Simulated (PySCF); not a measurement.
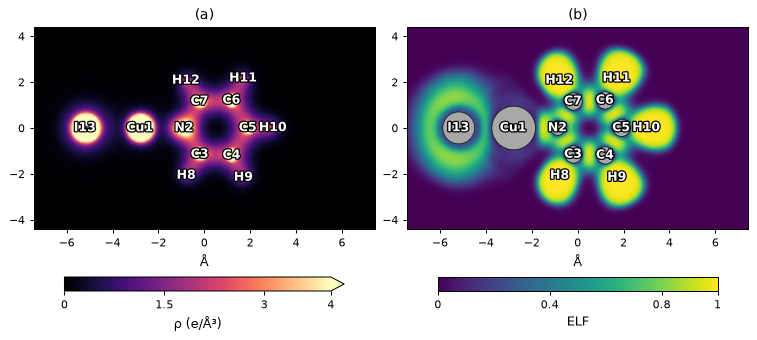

C5H5CuIN (Cu(py)I). (a) electron density; (b) ELF on the molecular plane. Grey discs cover the atomic cores in the ELF map.

Geometry: PBE0-D3(BJ)/def2-SVP; core potentials replace the inner electrons of I.

Level of theory: PySCF, CAM-B3LYP/def2-SVPD, SCF density, gas phase, scalar-relativistic core potentials on the heavy atoms.

Input file:

```
{"job": {"kind": "uv", "xc": "CAM-B3LYP", "basis": "def2-SVPD", "ip": true, "nstates": 15}, "charge": 0, "multiplicity": 1}
Cu     0.008088    -0.023768    -2.788427
N      0.005691    -0.011612    -0.864678
C      0.789300    -0.852482    -0.172969
C      0.815266    -0.873686     1.215786
C     -0.001841     0.010052     1.916471
C     -0.815119     0.882759     1.197765
C     -0.781700     0.840103    -0.190259
H      1.414545    -1.529650    -0.759921
H      1.469988    -1.576250     1.733895
H     -0.004960     0.018388     3.008914
H     -1.472466     1.593421     1.701413
H     -1.404042     1.507828    -0.790859
I      0.007891    -0.037212    -5.184940
```

Run with:

```sh
OMP_NUM_THREADS=1 python probes_run.py task.json out
```

Question: Describe what can be read from this map.

Answer:
- The plane passes through Cu, N, C, H and I nuclei.
- C–N (1.34 Å): the density is about 2.4 e/Å³ at the midpoint; the ELF peaks at about 0.90 between the atoms; localised, covalent bonding.
- C–C (1.39 Å): ρ at the midpoint is about 2.1 e/Å³; the ELF peaks at about 0.95 between the atoms: a covalent bond.
- Cu–N (1.92 Å): ρ is about 0.68 e/Å³ halfway; the ELF peaks at about 0.95 in the valence shell of N, 0.7 Å from its nucleus, and is about 0.20 at the midpoint.
- Cu–I (2.40 Å): the density is about 0.57 e/Å³ at the midpoint, with its minimum of 0.5 e/Å³ about 1.0 Å from Cu; the ELF peaks at about 0.65 in the valence shell of I, 1.2 Å from its nucleus, and is about 0.60 at the midpoint.
- C–H (1.09 Å): ρ at the midpoint is about 2 e/Å³; the ELF climbs to about 1 towards the hydrogen, as it does in any bond to H; an ordinary covalent bond to hydrogen.

The TDDFT CAM-B3LYP/def2-SVPD run behind this (13 atoms in its input) took 5 min (wall time) on one thread of Arm Neoverse V1, with a peak memory of 1.4 GiB. The host was shared with other jobs, which can slow a run.
